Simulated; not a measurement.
**CH9BOSi2: geometry optimisation, by script**

What geometry does CH9BOSi2 take? Aim: a geometry optimisation, for CH9BOSi2, run from a script. SMILES: C[SiH]([SiH3])BO.

Program: an electronic-structure code through its Python package. Level of theory: r2SCAN+D3(BJ)/def2-SVP. These are calculated values, not measurements.

## 1. The system

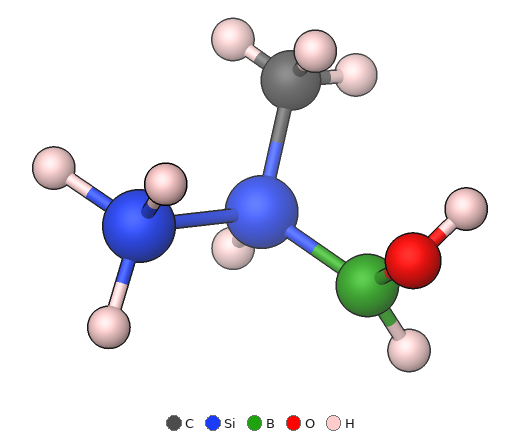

The structure that the script starts from, seen from a chosen angle (carbon dark grey, silicon blue, boron green, oxygen red, hydrogen pink).

Input file ch9bosi2.xyz:

```xyz
14

C    -0.74590   -0.66060    1.49480
Si   -0.15400   -0.64640   -0.26930
Si    1.99980   -0.17640   -0.27450
B    -1.00990    0.70140   -1.32540
O    -1.01370    2.09150   -0.95980
H    -0.25720   -1.36050    2.08440
H    -0.60120    0.39150    1.92640
H    -1.84130   -0.82690    1.47500
H    -0.36470   -1.95790   -0.81030
H     2.24260    1.15730    0.34520
H     2.73220   -1.18290    0.56510
H     2.56000   -0.19020   -1.62330
H    -1.75210    0.39010   -2.28850
H    -1.80770    2.24100   -0.31090
```

## 2. The script

run_opt.py reads:

```python
# -*- coding: utf-8 -*-
"""Relax the CH9BOSi2 molecule."""

import dft as az
import numpy as np


def main():
    system = az.Crystal.molecule_from_extxyz("ch9bosi2.xyz")

    base = system.calculation().basis(gaussian="def2-SVP").functional("r2scan", dispersion="d3bj")
    symbols = [site.symbol for site in system.cartesian_sites]
    start = np.array([site.position_ang for site in system.cartesian_sites], dtype=float)
    def progress(event):
        if event["event"] == "relax_step":
            row = event["data"]
            print(f"step {row['step']:3d}  E = {row['lagrangian_ev']:.6f} eV  max force {row['allowed_force_max_ev_ang']:.4f} eV/A")


    rep = base.relax(force_tolerance=0.01).session().plan().execute(on_event=progress).report
    end = np.array(rep["positions_ang"])

    print(f"E = {rep['free_energy_ev']:.6f} eV = {rep['free_energy_ev'] / 27.211386246:.7f} Ha")
    print("converged:", rep["converged"], " doubts:", rep["published_state_doubts"] or "none")

    print("bond        before    after (A)")
    for i, j in [(0, 1), (0, 5), (0, 6), (0, 7), (1, 2), (1, 3), (1, 8), (2, 9), (2, 10), (2, 11), (3, 4), (3, 12), (4, 13)]:
        d0, d1 = (np.linalg.norm(xyz[i] - xyz[j]) for xyz in (start, end))
        print(f"{symbols[i]}{i}-{symbols[j]}{j}".ljust(10), f"{d0:8.4f} {d1:8.4f}")
    with open("ch9bosi2_opt.xyz", "w") as handle:
        handle.write(f"{len(symbols)}\nrelaxed CH9BOSi2\n")
        handle.writelines(f"{s:2s} {x:11.6f} {y:11.6f} {z:11.6f}\n" for s, (x, y, z) in zip(symbols, end))


if __name__ == "__main__":
    main()
```

## 3. What the engine is handed

The package turns the script's settings into the engine's input:

```yaml
crystal:
  periodic: [false, false, false]
  atoms:
    - { symbol: C, position_ang: [-0.7459, -0.6606, 1.4948] }
    - { symbol: Si, position_ang: [-0.154, -0.6464, -0.2693] }
    - { symbol: Si, position_ang: [1.9998, -0.1764, -0.2745] }
    - { symbol: B, position_ang: [-1.0099, 0.7014, -1.3254] }
    - { symbol: O, position_ang: [-1.0137, 2.0915, -0.9598] }
    - { symbol: H, position_ang: [-0.2572, -1.3605, 2.0844] }
    - { symbol: H, position_ang: [-0.6012, 0.3915, 1.9264] }
    - { symbol: H, position_ang: [-1.8413, -0.8269, 1.475] }
    - { symbol: H, position_ang: [-0.3647, -1.9579, -0.8103] }
    - { symbol: H, position_ang: [2.2426, 1.1573, 0.3452] }
    - { symbol: H, position_ang: [2.7322, -1.1829, 0.5651] }
    - { symbol: H, position_ang: [2.56, -0.1902, -1.6233] }
    - { symbol: H, position_ang: [-1.7521, 0.3901, -2.2885] }
    - { symbol: H, position_ang: [-1.8077, 2.241, -0.3109] }
basis:
  gaussian:
    orbitals: def2-SVP
hamiltonian:
  xc: r2scan
  dispersion: d3bj
relax:
  f_tol: 0.01
```

## 4. Launch

Started as:

```sh
$ python run_opt.py
```

What it wrote:

```text
DeckWarning: the engine holds no damping parameters fitted to this dispersion correction and functional, so the run takes those fitted to r2scan beside the three-body term, which d3bj leaves out (hamiltonian.dispersion, under Limitations)
step   1  E = -19650.369286 eV  max force 3.3266 eV/A
step   2  E = -19650.887968 eV  max force 1.6971 eV/A
step   3  E = -19651.029894 eV  max force 1.5267 eV/A
step   4  E = -19651.203680 eV  max force 0.9931 eV/A
step   5  E = -19651.362198 eV  max force 2.6561 eV/A
step   6  E = -19651.697208 eV  max force 0.8679 eV/A
step   7  E = -19651.720381 eV  max force 0.6667 eV/A
step   8  E = -19651.763393 eV  max force 0.3484 eV/A
step   9  E = -19651.797120 eV  max force 0.1641 eV/A
step  10  E = -19651.768572 eV  max force 0.6690 eV/A
step  11  E = -19651.810632 eV  max force 0.1446 eV/A
step  12  E = -19651.816426 eV  max force 0.0506 eV/A
step  13  E = -19651.821017 eV  max force 0.0600 eV/A
step  14  E = -19651.819307 eV  max force 0.2810 eV/A
step  15  E = -19651.822848 eV  max force 0.0311 eV/A
step  16  E = -19651.823272 eV  max force 0.1188 eV/A
step  17  E = -19651.822450 eV  max force 0.1361 eV/A
step  18  E = -19651.824044 eV  max force 0.0332 eV/A
step  19  E = -19651.824222 eV  max force 0.0073 eV/A
step  20  E = -19651.824283 eV  max force 0.0236 eV/A
step  21  E = -19651.824283 eV  max force 0.0099 eV/A
E = -19651.824296 eV = -722.1912224 Ha
converged: True  doubts: none
bond        before    after (A)
C0-Si1       1.8608   1.8926
C0-H5        1.0375   1.1010
C0-H6        1.1464   1.1016
C0-H7        1.1081   1.1018
Si1-Si2      2.2045   2.3549
Si1-B3       1.9143   2.0249
Si1-H8       1.4343   1.5030
Si2-H9       1.4905   1.4986
Si2-H10      1.5015   1.4978
Si2-H11      1.4606   1.4970
B3-O4        1.4374   1.3559
B3-H12       1.2551   1.2185
O4-H13       1.0363   0.9674
```

(Warnings from the package without file and line.)

Run time: 3.6 min. Hardware: 1 thread of Arm Neoverse V1, shared host; peak memory 0.25 GiB.

ch9bosi2_opt.xyz, as written:

```xyz
14
relaxed CH9BOSi2
C    -0.742036   -0.658845    1.646710
Si   -0.203289   -0.630628   -0.167327
Si    2.118783   -0.266803   -0.313044
B    -1.105831    0.834492   -1.234639
O    -1.805867    1.774393   -0.552744
H    -0.195901   -1.416954    2.229217
H    -0.563819    0.326124    2.106620
H    -1.819595   -0.874472    1.725974
H    -0.445016   -1.965413   -0.814539
H     2.475348    1.062972    0.278918
H     2.886705   -1.315621    0.431102
H     2.581572   -0.272347   -1.736704
H    -1.009346    0.917206   -2.446526
H    -2.184811    2.456897   -1.124118
```

Lines on the test bed's own set-up are left out of the output.

A comment line of the script is reworded here; the code is as run.

## 5. What the engine kept of the run

From the engine's report, whether the script printed it or not:

| item | value |
| --- | --- |
| SCF cycles in all | 183 |
| orbitals | 123 |
| total energy (eV) | -19651.82430 |

## 6. How the relaxation went

Relaxation path:

```csv
step,E - E(step 1) (eV),largest force component (eV/Å)
1,0.0000,3.3266
2,-0.5187,1.6971
3,-0.6606,1.5267
4,-0.8344,0.9931
5,-0.9929,2.6561
6,-1.3279,0.8679
7,-1.3511,0.6667
8,-1.3941,0.3484
9,-1.4278,0.1641
10,-1.3993,0.6690
11,-1.4413,0.1446
12,-1.4471,0.0506
13,-1.4517,0.0600
14,-1.4500,0.2810
15,-1.4536,0.0311
16,-1.4540,0.1188
17,-1.4532,0.1361
18,-1.4548,0.0332
19,-1.4549,0.0073
20,-1.4550,0.0236
21,-1.4550,0.0099
```

Step 1 is the start. Steps 10, 14, 17 were tried and not accepted.

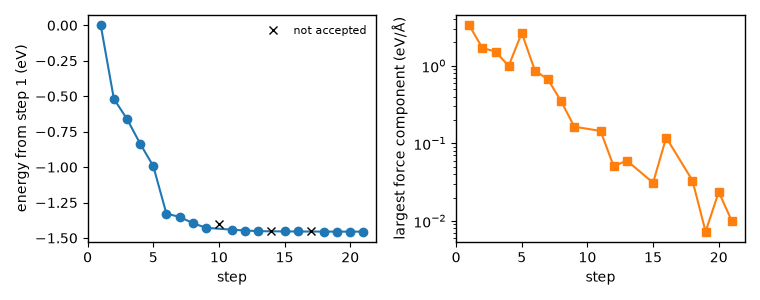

Energy and largest force along the relaxation.

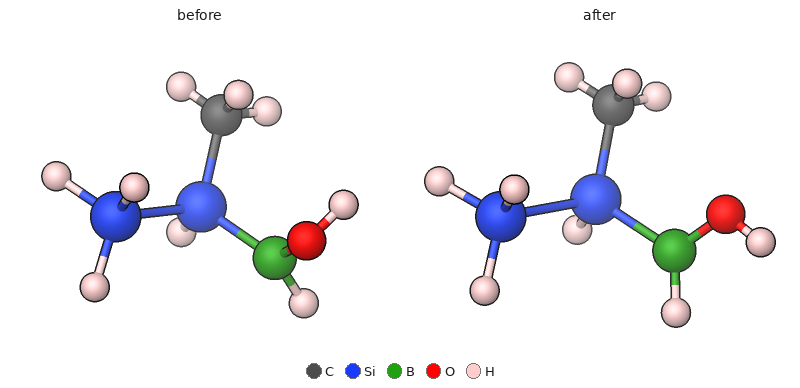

The structure before (left) and after (right) the relaxation, drawn at the same scale.

Before: Bond lengths: C1–Si2 1.861 Å, Si2–Si3 2.204 Å, Si2–B4 1.914 Å, B4–O5 1.437 Å, C1–H6 1.037 Å, C1–H7 1.146 Å, C1–H8 1.108 Å, Si2–H9 1.434 Å, Si3–H10 1.491 Å, Si3–H11 1.501 Å, Si3–H12 1.461 Å, B4–H13 1.255 Å, O5–H14 1.036 Å. Angles (14 of 22 angles, heavy atoms first): C1–Si2–Si3 108.3°, C1–Si2–B4 112.7°, Si3–Si2–B4 106.6°, Si2–B4–O5 122.8°, C1–Si2–H9 107.7°, Si3–Si2–H9 109.7°, B4–Si2–H9 111.7°, Si2–C1–H6 113.2°, Si2–C1–H7 108.0°, Si2–C1–H8 107.4°, Si2–Si3–H10 110.4°, Si2–Si3–H11 109.4°, Si2–Si3–H12 112.0°, Si2–B4–H13 120.9°.

After: Bond lengths: C1–Si2 1.893 Å, Si2–Si3 2.355 Å, Si2–B4 2.025 Å, B4–O5 1.356 Å, C1–H6 1.101 Å, C1–H7 1.102 Å, C1–H8 1.102 Å, Si2–H9 1.503 Å, Si3–H10 1.499 Å, Si3–H11 1.498 Å, Si3–H12 1.497 Å, B4–H13 1.219 Å, O5–H14 0.967 Å. Angles (14 of 22 angles, heavy atoms first): C1–Si2–Si3 110.0°, C1–Si2–B4 112.9°, Si3–Si2–B4 107.2°, Si2–B4–O5 117.8°, C1–Si2–H9 110.7°, Si3–Si2–H9 105.6°, B4–Si2–H9 110.1°, Si2–C1–H6 112.1°, Si2–C1–H7 109.9°, Si2–C1–H8 110.5°, Si2–Si3–H10 110.3°, Si2–Si3–H11 111.5°, Si2–Si3–H12 111.3°, Si2–B4–H13 122.5°.

## 7. Results

| quantity | value |
| --- | --- |
| total energy | -19651.8243 eV |
| dipole moment | 2.25 D |
| moves of the relaxation | 17 |
| energy gained | 1.455 eV |
| last largest force component | 0.0099 eV/Å |

The relaxation took 17 moves; the largest shift is 0.945 Å, of atom 5 (O). So large a move can change the bonding: the results belong to the relaxed structure. Caveats:
- The end point is the stationary point reached from this start; no frequency run checks that it is a minimum, and the basis set is modest.
- A dispersion term here runs with damping parameters fitted for another variant or functional.
